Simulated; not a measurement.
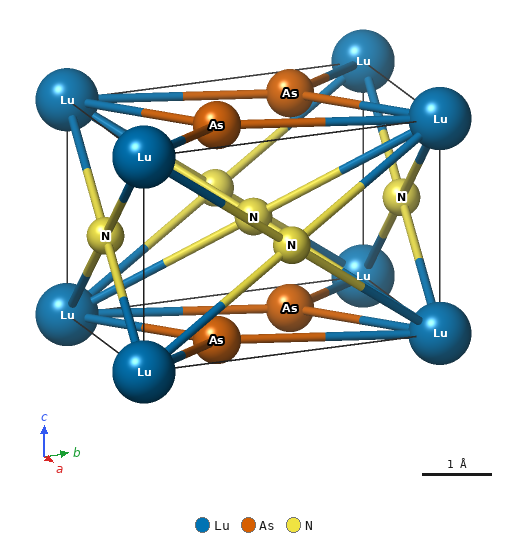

Figure 1. The structure as given in the input (ball-and-stick view of the cell of the calculation, seen slightly off an axis). An atom can appear more than once, as a periodic image.

**LuAs$_{2}$N$_{3}$: geometry relaxation (part 1 of 2)**

- system: LuAs$_{2}$N$_{3}$ (P6/mmm, 6 atoms in the cell)
- method: DFT, PBEsol, plane waves, PAW, no spin polarisation

The structure was built on a prototype by a generator; it need not be a known phase.

**The program's output**
```
Engine: dft, x86_64-unknown-linux-gnu
Pseudopotentials: kind: paw
Pseudopotential: Lu, paw, valence charge 25, recommended cutoff 420 eV (normal), Lu.paw
Pseudopotential: As, paw, valence charge 15, recommended cutoff 420 eV (normal), As.paw
Pseudopotential: N, paw, valence charge 5, recommended cutoff 420 eV (normal), N.paw
Functional definition: PBEsol
  exchange = pbesol_x
  correlation = pbesol_c
Crystal: 6 atoms, lattice volume = 89.211 Å³
Basis set: ecut = 420 eV, 1739 PW (Γ), exchange–correlation on 80×80×48 points (8 copies of the dense FFT grid, shifted against one another)
Bands: 42, of which v1, the nominal top of the filled ones, is band 35 counted from 1 (34 counted from 0)
Symmetry: 24 space group operations
Space group: P6/mmm (ITA 191), of the structure as read, at distance tolerance 4.5e-5 Å
k-points: 28 of 216
Non-local potential: Lu, projectors of the file, l = 0: 3, l = 1: 2, l = 2: 2, l = 3: 3
Non-local potential: As, projectors of the file, l = 0: 2, l = 1: 2, l = 2: 3, l = 3: 1
Non-local potential: N, projectors of the file, l = 0: 2, l = 1: 2, l = 2: 1
PAW form: soft (Blöchl's): semilocal exchange-correlation on the pseudo side does not see the compensation charge
PAW frozen core: Lu, regenerated for the run's functional, and the local potential with it (the file was generated under x = pbe(κ = 0.804, μ = 0.2195149727645171), c = pbe(β = 0.06672455060314922))
PAW frozen core: As, regenerated for the run's functional, and the local potential with it (the file was generated under x = pbe(κ = 0.804, μ = 0.2195149727645171), c = pbe(β = 0.06672455060314922))
PAW frozen core: N, regenerated for the run's functional, and the local potential with it (the file was generated under x = pbe(κ = 0.804, μ = 0.2195149727645171), c = pbe(β = 0.06672455060314922))
PAW one-centre angular grid: Lu, 590 points (default); XC on 64 Gauss nodes
PAW one-centre angular grid: As, 590 points (default); XC on 64 Gauss nodes
PAW one-centre angular grid: N, 110 points (default); XC on 64 Gauss nodes
Initial density: superposition of atomic densities (neutral atoms: chi_scale 0, normalization atom), corrected by the library's trained network
Initial wavefunctions: pseudopotential atomic-orbital guess
Functional: x = pbesol(κ = 0.804, μ = 0.12345679012345678), c = pbesol(β = 0.046)
SCF iter   1: F=—  HF=-25366.971813 eV  |F-HF|=—  |Δ(HF+E_count)|=         —  Δρ=1.66e-2  dr2=2.92e-1  ethr=1.77e-3  ⟨swp⟩=5.6  Hψ=4518  notcnv=0
preconditioner: auto → Kerker (q_TF=auto, 2.620 Å⁻¹)  [metal: Δε(μ)=0.039 eV  Ē_g=8.424 eV  σ=0.030 eV  W_gap=0.30  n_scr=32 (ndim 8)  ℏωp=25.5 eV  f_vac=0.000  D(μ)=3.47/eV (n_scr^D=32)]
SCF iter   2: F=—  HF=-25366.932791 eV  |F-HF|=—  |Δ(HF+E_count)|=   3.90e-2  Δρ=8.60e-3  dr2=7.38e-2  ethr=4.17e-4  ⟨swp⟩=2.4  Hψ=2350  notcnv=0  defer=35
SCF iter   3: F=—  HF=-25366.929232 eV  |F-HF|=—  |Δ(HF+E_count)|=   3.56e-3  Δρ=3.15e-3  dr2=1.06e-2  ethr=1.05e-4  ⟨swp⟩=3.0  Hψ=2355  notcnv=0  defer=44
SCF iter   4: F=—  HF=-25366.919617 eV  |F-HF|=—  |Δ(HF+E_count)|=   9.61e-3  Δρ=1.18e-3  dr2=1.49e-3  ethr=1.52e-5  ⟨swp⟩=2.9  Hψ=3108  notcnv=0  defer=43
SCF iter   5: F=—  HF=-25366.919435 eV  |F-HF|=—  |Δ(HF+E_count)|=   1.82e-4  Δρ=5.63e-4  dr2=4.27e-4  ethr=2.13e-6  ⟨swp⟩=2.0  Hψ=1508  notcnv=0  defer=43
SCF iter   6: F=—  HF=-25366.919356 eV  |F-HF|=—  |Δ(HF+E_count)|=   7.91e-5  Δρ=1.32e-4  dr2=1.05e-5  ethr=6.10e-7  ⟨swp⟩=2.0  Hψ=1957  notcnv=0  defer=43
SCF iter   7: F=—  HF=-25366.919340 eV  |F-HF|=—  |Δ(HF+E_count)|=   1.53e-5  Δρ=6.13e-5  dr2=2.45e-6  ethr=1.50e-8  ⟨swp⟩=2.8  Hψ=2191  notcnv=0  defer=43
SCF iter   8: F=—  HF=-25366.919339 eV  |F-HF|=—  |Δ(HF+E_count)|=   1.52e-6  Δρ=1.52e-5  dr2=1.41e-7  ethr=3.49e-9  ⟨swp⟩=2.8  Hψ=2285  notcnv=0  defer=43
SCF iter   9: F=-25366.919339 eV  HF=-25366.919339 eV  |F-HF|=6.87e-9  |Δ(HF+E_count)|=   1.28e-8  Δρ=5.52e-6  dr2=3.24e-8  ethr=1.43e-10  ⟨swp⟩=10.6  Hψ=11454  notcnv=0
SCF 1 converged in 9 iterations: F = -25366.919339 eV  dr2 = 3.24e-8
  greatest PAW one-centre occupation: 1.000 electrons in one spin orbital (limit 2), on the As atom at site 2 (counted from 0), in its partial waves of l = 2
relax step   1: F+E_penalty+E_count = -25366.91933880 eV  Δ(F+E_penalty+E_count) = +0.000e0 eV  max|allowed force component| = 1.976e-18 eV/Å  Δτ_max = 0.0000 Å  P = -17.796 GPa  Ω = 89.211 Å³  (9 SCF iters, dr2 threshold 1.00e-7 eV, accepted)
Crystal: 6 atoms, lattice volume = 81.381 Å³
Basis set: ecut = 420 eV, 1583 PW (Γ), exchange–correlation on 80×80×48 points (8 copies of the dense FFT grid, shifted against one another)
Initial density: handed on by an earlier stage of this run
Initial wavefunctions: those handed on with the density
iter 1 solved again at ethr=1.14e-3 eV; its pass at ethr=3.10e-3 eV (dr2=8.01e-1 eV) is discarded
SCF iter   1: F=—  HF=-25367.908229 eV  |F-HF|=—  |Δ(HF+E_count)|=         —  Δρ=1.75e-2  dr2=8.13e-1  ethr=1.14e-3  ⟨swp⟩=2.0  Hψ=8049  notcnv=0
preconditioner: auto → Kerker (q_TF=auto, 2.661 Å⁻¹)  [metal: Δε(μ)=0.046 eV  Ē_g=8.913 eV  σ=0.030 eV  W_gap=0.35  n_scr=32 (ndim 8)  ℏωp=26.7 eV  f_vac=0.000  D(μ)=2.27/eV (n_scr^D=14)]
SCF iter   2: F=—  HF=-25367.795163 eV  |F-HF|=—  |Δ(HF+E_count)|=   1.13e-1  Δρ=1.10e-2  dr2=3.60e-1  ethr=1.14e-3  ⟨swp⟩=2.5  Hψ=1399  notcnv=0  defer=1
SCF iter   3: F=—  HF=-25367.772155 eV  |F-HF|=—  |Δ(HF+E_count)|=   2.30e-2  Δρ=7.43e-3  dr2=7.93e-2  ethr=5.15e-4  ⟨swp⟩=3.8  Hψ=2342  notcnv=0  defer=38
SCF iter   4: F=—  HF=-25367.750967 eV  |F-HF|=—  |Δ(HF+E_count)|=   2.12e-2  Δρ=4.68e-3  dr2=2.84e-2  ethr=1.13e-4  ⟨swp⟩=3.1  Hψ=2127  notcnv=0  defer=38
SCF iter   5: F=—  HF=-25367.750060 eV  |F-HF|=—  |Δ(HF+E_count)|=   9.07e-4  Δρ=3.18e-3  dr2=2.74e-2  ethr=4.06e-5  ⟨swp⟩=3.7  Hψ=2650  notcnv=0  defer=37
SCF iter   6: F=—  HF=-25367.747345 eV  |F-HF|=—  |Δ(HF+E_count)|=   2.71e-3  Δρ=1.28e-3  dr2=4.53e-3  ethr=3.92e-5  ⟨swp⟩=1.4  Hψ=1188  notcnv=0  defer=37
SCF iter   7: F=—  HF=-25367.746698 eV  |F-HF|=—  |Δ(HF+E_count)|=   6.47e-4  Δρ=2.88e-4  dr2=1.03e-4  ethr=6.47e-6  ⟨swp⟩=2.4  Hψ=1953  notcnv=0  defer=37
SCF iter   8: F=—  HF=-25367.746667 eV  |F-HF|=—  |Δ(HF+E_count)|=   3.09e-5  Δρ=8.24e-5  dr2=6.29e-6  ethr=1.47e-7  ⟨swp⟩=2.8  Hψ=2300  notcnv=0  defer=37
SCF iter   9: F=—  HF=-25367.746666 eV  |F-HF|=—  |Δ(HF+E_count)|=   1.41e-6  Δρ=3.50e-5  dr2=2.43e-6  ethr=8.99e-9  ⟨swp⟩=2.5  Hψ=2075  notcnv=0  defer=37
SCF iter  10: F=-25367.746665 eV  HF=-25367.746665 eV  |F-HF|=2.14e-7  |Δ(HF+E_count)|=   2.54e-7  Δρ=1.08e-5  dr2=1.78e-7  ethr=8.57e-10  ⟨swp⟩=10.7  Hψ=12175  notcnv=0
SCF 2 converged in 10 iterations: F = -25367.746665 eV  dr2 = 1.78e-7
relax step   2: F+E_penalty+E_count = -25367.74666504 eV  Δ(F+E_penalty+E_count) = -8.273e-1 eV  max|allowed force component| = 1.209e-17 eV/Å  Δτ_max = 0.0000 Å  P = -10.065 GPa  Ω = 81.381 Å³  energy of the carried Pulay correction = +1.622e-2 eV  (10 SCF iters, dr2 threshold 6.00e-7 eV, accepted)
Crystal: 6 atoms, lattice volume = 70.988 Å³
Basis set: ecut = 420 eV, 1359 PW (Γ), exchange–correlation on 80×80×48 points (8 copies of the dense FFT grid, shifted against one another)
iter 1 solved again at ethr=1.24e-3 eV; its pass at ethr=3.10e-3 eV (dr2=8.67e-1 eV) is discarded
SCF iter   1: F=—  HF=-25368.050344 eV  |F-HF|=—  |Δ(HF+E_count)|=         —  Δρ=1.95e-2  dr2=8.75e-1  ethr=1.24e-3  ⟨swp⟩=1.9  Hψ=7280  notcnv=0
preconditioner: auto → Kerker (q_TF=auto, 2.722 Å⁻¹)  [metal: Δε(μ)=0.013 eV  Ē_g=20.040 eV  σ=0.030 eV  W_gap=0.11  n_scr=26 (ndim 8)  ℏωp=36.3 eV  f_vac=0.000  D(μ)=4.09/eV (n_scr^D=44)]
SCF iter   2: F=—  HF=-25367.941275 eV  |F-HF|=—  |Δ(HF+E_count)|=   1.09e-1  Δρ=1.10e-2  dr2=2.97e-1  ethr=1.24e-3  ⟨swp⟩=3.1  Hψ=1992  notcnv=0
SCF iter   3: F=—  HF=-25367.941408 eV  |F-HF|=—  |Δ(HF+E_count)|=   1.32e-4  Δρ=7.77e-3  dr2=4.45e-2  ethr=4.24e-4  ⟨swp⟩=3.0  Hψ=2653  notcnv=0  defer=40
SCF iter   4: F=—  HF=-25367.886919 eV  |F-HF|=—  |Δ(HF+E_count)|=   5.45e-2  Δρ=4.55e-3  dr2=1.41e-2  ethr=6.36e-5  ⟨swp⟩=3.9  Hψ=3072  notcnv=0  defer=40
SCF iter   5: F=—  HF=-25367.888535 eV  |F-HF|=—  |Δ(HF+E_count)|=   1.62e-3  Δρ=3.72e-3  dr2=2.83e-2  ethr=2.01e-5  ⟨swp⟩=3.1  Hψ=2808  notcnv=0  defer=39
SCF iter   6: F=—  HF=-25367.885237 eV  |F-HF|=—  |Δ(HF+E_count)|=   3.30e-3  Δρ=1.42e-3  dr2=4.15e-3  ethr=2.01e-5  ⟨swp⟩=1.8  Hψ=1358  notcnv=0  defer=39
SCF iter   7: F=—  HF=-25367.884711 eV  |F-HF|=—  |Δ(HF+E_count)|=   5.25e-4  Δρ=2.79e-4  dr2=1.77e-4  ethr=5.93e-6  ⟨swp⟩=1.9  Hψ=1354  notcnv=0  defer=39
SCF iter   8: F=—  HF=-25367.884691 eV  |F-HF|=—  |Δ(HF+E_count)|=   2.02e-5  Δρ=1.81e-4  dr2=4.79e-5  ethr=2.52e-7  ⟨swp⟩=2.0  Hψ=2083  notcnv=0  defer=39
SCF iter   9: F=—  HF=-25367.884686 eV  |F-HF|=—  |Δ(HF+E_count)|=   5.43e-6  Δρ=4.82e-5  dr2=2.66e-6  ethr=6.84e-8  ⟨swp⟩=1.8  Hψ=1416  notcnv=0  defer=39
SCF iter  10: F=-25367.884685 eV  HF=-25367.884685 eV  |F-HF|=5.00e-8  |Δ(HF+E_count)|=   2.80e-7  Δρ=6.25e-6  dr2=2.17e-8  ethr=8.57e-10  ⟨swp⟩=11.1  Hψ=11910  notcnv=0
SCF 3 converged in 10 iterations: F = -25367.884685 eV  dr2 = 2.17e-8
relax step   3: F+E_penalty+E_count = -25367.88468538 eV  Δ(F+E_penalty+E_count) = -1.380e-1 eV  max|allowed force component| = 3.216e-18 eV/Å  Δτ_max = 0.0000 Å  P = +7.465 GPa  Ω = 70.988 Å³  energy of the carried Pulay correction = +4.057e-2 eV  (10 SCF iters, dr2 threshold 6.00e-7 eV, accepted)
Crystal: 6 atoms, lattice volume = 75.264 Å³
Basis set: ecut = 420 eV, 1467 PW (Γ), exchange–correlation on 80×80×48 points (8 copies of the dense FFT grid, shifted against one another)
iter 1 solved again at ethr=6.13e-5 eV; its pass at ethr=3.10e-3 eV (dr2=4.29e-2 eV) is discarded
SCF iter   1: F=—  HF=-25367.987890 eV  |F-HF|=—  |Δ(HF+E_count)|=         —  Δρ=7.54e-3  dr2=4.42e-2  ethr=6.13e-5  ⟨swp⟩=2.4  Hψ=8048  notcnv=0
preconditioner: auto → Kerker (q_TF=auto, 2.696 Å⁻¹)  [metal: Δε(μ)=0.028 eV  Ē_g=11.866 eV  σ=0.030 eV  W_gap=0.23  n_scr=32 (ndim 8)  ℏωp=29.7 eV  f_vac=0.000  D(μ)=4.24/eV (n_scr^D=44)]
SCF iter   2: F=—  HF=-25367.978809 eV  |F-HF|=—  |Δ(HF+E_count)|=   9.08e-3  Δρ=4.65e-3  dr2=2.07e-2  ethr=6.13e-5  ⟨swp⟩=2.6  Hψ=1390  notcnv=0
SCF iter   3: F=—  HF=-25367.973971 eV  |F-HF|=—  |Δ(HF+E_count)|=   4.84e-3  Δρ=1.52e-3  dr2=1.25e-3  ethr=2.96e-5  ⟨swp⟩=3.6  Hψ=2470  notcnv=0
SCF iter   4: F=—  HF=-25367.973216 eV  |F-HF|=—  |Δ(HF+E_count)|=   7.54e-4  Δρ=1.13e-3  dr2=8.87e-4  ethr=1.79e-6  ⟨swp⟩=3.1  Hψ=3208  notcnv=0
SCF iter   5: F=—  HF=-25367.973053 eV  |F-HF|=—  |Δ(HF+E_count)|=   1.63e-4  Δρ=3.82e-4  dr2=7.87e-5  ethr=1.27e-6  ⟨swp⟩=2.0  Hψ=1661  notcnv=0
SCF iter   6: F=—  HF=-25367.973049 eV  |F-HF|=—  |Δ(HF+E_count)|=   4.86e-6  Δρ=1.22e-4  dr2=1.30e-5  ethr=1.12e-7  ⟨swp⟩=2.0  Hψ=2088  notcnv=0
SCF iter   7: F=—  HF=-25367.973046 eV  |F-HF|=—  |Δ(HF+E_count)|=   2.80e-6  Δρ=3.57e-5  dr2=1.47e-6  ethr=1.85e-8  ⟨swp⟩=2.1  Hψ=2071  notcnv=0
SCF iter   8: F=-25367.973045 eV  HF=-25367.973046 eV  |F-HF|=2.44e-7  |Δ(HF+E_count)|=   4.86e-8  Δρ=2.72e-5  dr2=4.59e-7  ethr=8.57e-10  ⟨swp⟩=12.0  Hψ=12773  notcnv=0
SCF 4 converged in 8 iterations: F = -25367.973045 eV  dr2 = 4.59e-7
relax step   4: F+E_penalty+E_count = -25367.97304546 eV  Δ(F+E_penalty+E_count) = -8.836e-2 eV  max|allowed force component| = 1.735e-18 eV/Å  Δτ_max = 0.0000 Å  P = -0.349 GPa  Ω = 75.264 Å³  energy of the carried Pulay correction = +3.004e-2 eV  (8 SCF iters, dr2 threshold 6.00e-7 eV, accepted)
Crystal: 6 atoms, lattice volume = 74.867 Å³
Basis set: ecut = 420 eV, 1443 PW (Γ), exchange–correlation on 80×80×48 points (8 copies of the dense FFT grid, shifted against one another)
iter 1 solved again at ethr=3.94e-5 eV; its pass at ethr=3.10e-3 eV (dr2=2.76e-2 eV) is discarded
SCF iter   1: F=—  HF=-25367.986404 eV  |F-HF|=—  |Δ(HF+E_count)|=         —  Δρ=4.50e-3  dr2=2.75e-2  ethr=3.94e-5  ⟨swp⟩=2.2  Hψ=6566  notcnv=0
preconditioner: auto → Kerker (q_TF=auto, 2.698 Å⁻¹)  [metal: Δε(μ)=0.037 eV  Ē_g=11.908 eV  σ=0.030 eV  W_gap=0.29  n_scr=32 (ndim 8)  ℏωp=29.7 eV  f_vac=0.000  D(μ)=3.27/eV (n_scr^D=32)]
SCF iter   2: F=—  HF=-25367.982970 eV  |F-HF|=—  |Δ(HF+E_count)|=   3.43e-3  Δρ=1.39e-3  dr2=1.51e-3  ethr=3.93e-5  ⟨swp⟩=1.8  Hψ=1248  notcnv=0
SCF iter   3: F=—  HF=-25367.982745 eV  |F-HF|=—  |Δ(HF+E_count)|=   2.25e-4  Δρ=5.57e-4  dr2=2.10e-4  ethr=2.16e-6  ⟨swp⟩=2.1  Hψ=2088  notcnv=0
SCF iter   4: F=—  HF=-25367.982654 eV  |F-HF|=—  |Δ(HF+E_count)|=   9.10e-5  Δρ=3.47e-4  dr2=1.08e-4  ethr=3.00e-7  ⟨swp⟩=3.0  Hψ=2839  notcnv=0
SCF iter   5: F=—  HF=-25367.982625 eV  |F-HF|=—  |Δ(HF+E_count)|=   2.86e-5  Δρ=1.71e-4  dr2=2.61e-5  ethr=1.55e-7  ⟨swp⟩=2.0  Hψ=1764  notcnv=0
SCF iter   6: F=—  HF=-25367.982619 eV  |F-HF|=—  |Δ(HF+E_count)|=   5.79e-6  Δρ=3.25e-5  dr2=8.76e-7  ethr=3.73e-8  ⟨swp⟩=2.0  Hψ=2009  notcnv=0
SCF iter   7: F=-25367.982619 eV  HF=-25367.982619 eV  |F-HF|=3.08e-7  |Δ(HF+E_count)|=   1.05e-8  Δρ=1.41e-5  dr2=1.69e-7  ethr=8.57e-10  ⟨swp⟩=11.7  Hψ=12431  notcnv=0
SCF 5 converged in 7 iterations: F = -25367.982619 eV  dr2 = 1.69e-7
relax step   5: F+E_penalty+E_count = -25367.98261901 eV  Δ(F+E_penalty+E_count) = -9.574e-3 eV  max|allowed force component| = 2.217e-18 eV/Å  Δτ_max = 0.0000 Å  P = +0.003 GPa  Ω = 74.867 Å³  energy of the carried Pulay correction = +3.104e-2 eV  (7 SCF iters, dr2 threshold 6.00e-7 eV, accepted)
Basis set: ecut = 420 eV, 1443 PW (Γ), exchange–correlation on 80×80×40 points (8 copies of the dense FFT grid, shifted against one another)
Initial wavefunctions: pseudopotential atomic-orbital guess (no wavefunctions were taken with the density)
iter 1 solved again at ethr=2.81e-7 eV; its pass at ethr=3.10e-3 eV (dr2=1.96e-4 eV) is discarded
SCF iter   1: F=—  HF=-25367.968394 eV  |F-HF|=—  |Δ(HF+E_count)|=         —  Δρ=4.86e-4  dr2=2.82e-5  ethr=2.81e-7  ⟨swp⟩=4.0  Hψ=9138  notcnv=0
preconditioner: auto → Kerker (q_TF=auto, 2.698 Å⁻¹)  [metal: Δε(μ)=0.012 eV  Ē_g=11.909 eV  σ=0.030 eV  W_gap=0.10  n_scr=32 (ndim 8)  ℏωp=29.7 eV  f_vac=0.000  D(μ)=3.81/eV (n_scr^D=32)]
SCF iter   2: F=—  HF=-25367.968430 eV  |F-HF|=—  |Δ(HF+E_count)|=   3.52e-5  Δρ=2.60e-4  dr2=8.24e-6  ethr=4.02e-8  ⟨swp⟩=2.0  Hψ=2150  notcnv=0
SCF iter   3: F=—  HF=-25367.968438 eV  |F-HF|=—  |Δ(HF+E_count)|=   8.73e-6  Δρ=9.66e-5  dr2=1.21e-6  ethr=1.18e-8  ⟨swp⟩=2.6  Hψ=2314  notcnv=0
SCF iter   4: F=—  HF=-25367.968439 eV  |F-HF|=—  |Δ(HF+E_count)|=   9.49e-7  Δρ=3.58e-5  dr2=4.00e-7  ethr=1.72e-9  ⟨swp⟩=3.0  Hψ=2734  notcnv=0
SCF iter   5: F=—  HF=-25367.968439 eV  |F-HF|=—  |Δ(HF+E_count)|=   8.40e-8  Δρ=9.78e-6  dr2=4.63e-8  ethr=5.72e-10  ⟨swp⟩=2.4  Hψ=2026  notcnv=0
SCF iter   6: F=—  HF=-25367.968439 eV  |F-HF|=—  |Δ(HF+E_count)|=   1.22e-9  Δρ=3.33e-6  dr2=6.54e-9  ethr=6.61e-11  ⟨swp⟩=2.4  Hψ=2174  notcnv=0
SCF iter   7: F=—  HF=-25367.968439 eV  |F-HF|=—  |Δ(HF+E_count)|=   1.78e-9  Δρ=8.37e-7  dr2=6.99e-10  ethr=9.34e-12  ⟨swp⟩=2.3  Hψ=2158  notcnv=0
SCF iter   8: F=-25367.968439 eV  HF=-25367.968439 eV  |F-HF|=5.09e-11  |Δ(HF+E_count)|=  1.38e-10  Δρ=2.48e-7  dr2=4.77e-11  ethr=1.00e-12  ⟨swp⟩=6.9  Hψ=8851  notcnv=0
SCF 6 converged in 8 iterations: F = -25367.968439 eV  dr2 = 4.77e-11
relax step   6: F+E_penalty+E_count = -25367.96843940 eV  Δ(F+E_penalty+E_count) = +1.418e-2 eV  max|allowed force component| = 2.265e-18 eV/Å  Δτ_max = 0.0000 Å  P = -0.315 GPa  Ω = 74.867 Å³  stress off target by 3.26e-1 GPa  SCF on the basis re-selected at this cell (its energy is not comparable with the rows above)  (8 SCF iters)
basis re-selected at this cell: Δ(F+E_penalty+E_count) = +1.418e-2 eV, ΔP = -0.318 GPa vs the last step (what re-selecting the basis moved, of the pressure what is left beyond the Pulay correction that the steps carried, after the strain that the cell walked since its last selection, with what the two solves' SCF thresholds leave and, on support functions, any second-order correction that the steps lacked; it is no measure of the basis error at this ecutwfc). The dense FFT grid was sized anew with the basis: this SCF ran on 40×40×20 points, the steps before it on 40×40×24, so part of this shift can come from that change (see relax.cell in the input reference). This SCF's stress stands 3.26e-1 GPa from its target on what of the cell is left free (relax.cell.stress_tol is 5.00e-2 GPa) and its largest allowed force component is 2.26e-18 eV/Å (relax.f_tol is 1.00e-2 eV/Å): not within both, so this SCF does not close the relaxation
Crystal: 6 atoms, lattice volume = 74.696 Å³
iter 1 solved again at ethr=7.15e-7 eV; its pass at ethr=3.10e-3 eV (dr2=5.00e-4 eV) is discarded
SCF iter   1: F=—  HF=-25367.969067 eV  |F-HF|=—  |Δ(HF+E_count)|=         —  Δρ=4.57e-4  dr2=5.19e-4  ethr=7.15e-7  ⟨swp⟩=2.0  Hψ=5334  notcnv=0
preconditioner: auto → Kerker (q_TF=auto, 2.699 Å⁻¹)  [metal: Δε(μ)=0.026 eV  Ē_g=11.916 eV  σ=0.030 eV  W_gap=0.20  n_scr=32 (ndim 8)  ℏωp=29.8 eV  f_vac=0.000  D(μ)=3.84/eV (n_scr^D=32)]
SCF iter   2: F=—  HF=-25367.969015 eV  |F-HF|=—  |Δ(HF+E_count)|=   5.19e-5  Δρ=1.86e-4  dr2=8.34e-5  ethr=7.15e-7  ⟨swp⟩=1.1  Hψ=1178  notcnv=0
SCF iter   3: F=—  HF=-25367.969019 eV  |F-HF|=—  |Δ(HF+E_count)|=   3.70e-6  Δρ=8.51e-5  dr2=1.24e-5  ethr=1.19e-7  ⟨swp⟩=2.0  Hψ=1629  notcnv=0
SCF iter   4: F=—  HF=-25367.969017 eV  |F-HF|=—  |Δ(HF+E_count)|=   1.91e-6  Δρ=6.80e-5  dr2=3.39e-6  ethr=1.78e-8  ⟨swp⟩=2.1  Hψ=2085  notcnv=0
SCF iter   5: F=—  HF=-25367.969016 eV  |F-HF|=—  |Δ(HF+E_count)|=   1.33e-6  Δρ=2.55e-5  dr2=9.05e-7  ethr=4.85e-9  ⟨swp⟩=2.0  Hψ=1866  notcnv=0
SCF iter   6: F=-25367.969015 eV  HF=-25367.969015 eV  |F-HF|=1.62e-8  |Δ(HF+E_count)|=   1.73e-7  Δρ=7.93e-6  dr2=3.99e-8  ethr=3.79e-10  ⟨swp⟩=11.0  Hψ=11859  notcnv=0
SCF 7 converged in 6 iterations: F = -25367.969015 eV  dr2 = 3.99e-8
relax step   7: F+E_penalty+E_count = -25367.96901542 eV  Δ(F+E_penalty+E_count) = -5.760e-4 eV  max|allowed force component| = 2.795e-18 eV/Å  Δτ_max = 0.0000 Å  P = +0.003 GPa  Ω = 74.696 Å³  energy of the carried Pulay correction = +4.105e-4 eV  (6 SCF iters, dr2 threshold 2.65e-7 eV, accepted)
iter 1 solved again at ethr=1.94e-7 eV; its pass at ethr=3.10e-3 eV (dr2=1.36e-4 eV) is discarded
SCF iter   1: F=—  HF=-25367.968585 eV  |F-HF|=—  |Δ(HF+E_count)|=         —  Δρ=1.47e-5  dr2=7.27e-8  ethr=1.94e-7  ⟨swp⟩=4.2  Hψ=9359  notcnv=0
eigensolver tolerance schedule: the retry pair's looser diagonalisation over-reported the residual by 1863.34 of it (diagonalisation noise at 0.13 of the residual, at the tolerance the schedule requests for it); recorded, not acted on — ethr = c·dr2/N_el stays at c = 1.0e-1
preconditioner: auto → Kerker (q_TF=auto, 2.699 Å⁻¹)  [metal: Δε(μ)=0.011 eV  Ē_g=11.918 eV  σ=0.030 eV  W_gap=0.09  n_scr=32 (ndim 8)  ℏωp=29.8 eV  f_vac=0.000  D(μ)=3.83/eV (n_scr^D=32)]
SCF iter   2: F=—  HF=-25367.968599 eV  |F-HF|=—  |Δ(HF+E_count)|=   1.35e-5  Δρ=7.87e-6  dr2=3.64e-8  ethr=1.04e-10  ⟨swp⟩=3.7  Hψ=3368  notcnv=0
SCF iter   3: F=—  HF=-25367.968599 eV  |F-HF|=—  |Δ(HF+E_count)|=   4.03e-9  Δρ=4.39e-6  dr2=1.16e-8  ethr=5.19e-11  ⟨swp⟩=2.1  Hψ=2045  notcnv=0
SCF iter   4: F=—  HF=-25367.968599 eV  |F-HF|=—  |Δ(HF+E_count)|=   1.96e-9  Δρ=1.71e-6  dr2=3.37e-9  ethr=1.65e-11  ⟨swp⟩=2.1  Hψ=2047  notcnv=0
SCF iter   5: F=—  HF=-25367.968599 eV  |F-HF|=—  |Δ(HF+E_count)|=   1.30e-9  Δρ=8.45e-7  dr2=5.58e-10  ethr=4.81e-12  ⟨swp⟩=2.8  Hψ=2420  notcnv=0
SCF iter   6: F=—  HF=-25367.968599 eV  |F-HF|=—  |Δ(HF+E_count)|=  3.67e-10  Δρ=3.32e-7  dr2=1.56e-10  ethr=1.00e-12  ⟨swp⟩=2.1  Hψ=1998  notcnv=0
SCF iter   7: F=-25367.968599 eV  HF=-25367.968599 eV  |F-HF|=2.18e-11  |Δ(HF+E_count)|=  3.64e-12  Δρ=9.62e-8  dr2=8.28e-12  ethr=1.00e-12  ⟨swp⟩=7.7  Hψ=7540  notcnv=0
SCF 8 converged in 7 iterations: F = -25367.968599 eV  dr2 = 8.28e-12
relax step   8: F+E_penalty+E_count = -25367.96859858 eV  Δ(F+E_penalty+E_count) = +4.168e-4 eV  max|allowed force component| = 2.265e-18 eV/Å  Δτ_max = 0.0000 Å  P = -0.001 GPa  Ω = 74.696 Å³  stress off target by 4.08e-3 GPa  SCF on the basis re-selected at this cell (its energy is not comparable with the rows above)  (7 SCF iters)
```

The PBEsol relaxation behind this (6 atoms in its input) took 21 s of wall time on 2 threads of Intel Xeon Platinum 8488C (Sapphire Rapids), with a peak memory of 0.52 GiB. Launch command: `dft run input.yaml --threads 2 --pin off --max-ram 2211MiB --backend cpu --events-out ev --progress --plain --runs-dir out`. The host was shared, so the time is rough. The program was a development build.
